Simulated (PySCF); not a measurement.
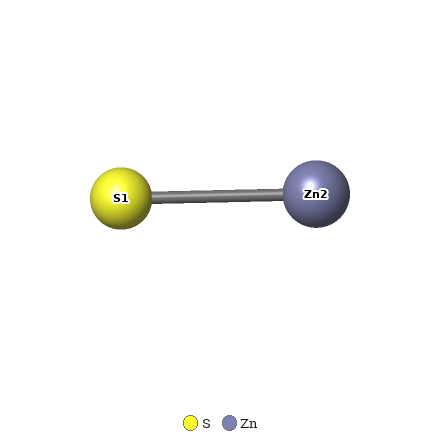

ZnS, singlet. Vertical core-electron binding energies by ΔSCF (SCAN, pcX-2 on the ionised atom, pcseg-1 elsewhere, spin-free X2C; PySCF 2.14.0, at a PBE0-D3(BJ)/def2-SVP geometry (no frequency check)), gas phase, against the vacuum level. One atom of each kind was ionised; within a panel, areas follow the number of like atoms and 2j + 1 (2p levels are split by first-order spin-orbit coupling, an approximation), each panel is scaled alone, Gaussians of 0.6 eV full width. Only the regions named are shown.

> Predict the S 2p and S 1s photoelectron lines.

| level | atoms | binding energy (eV) |
| --- | --- | --- |
| S 2p1/2 | S1 | 168.7 |
| S 2p3/2 | S1 | 167.5 |
| S 1s | S1 | 2475.5 |

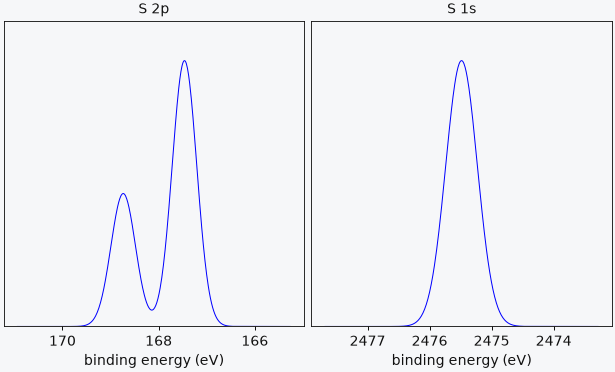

Time and hardware: the PySCF run behind this (2 atoms in its input) needed 2.2 s (wall time) on one thread (processor not recorded).
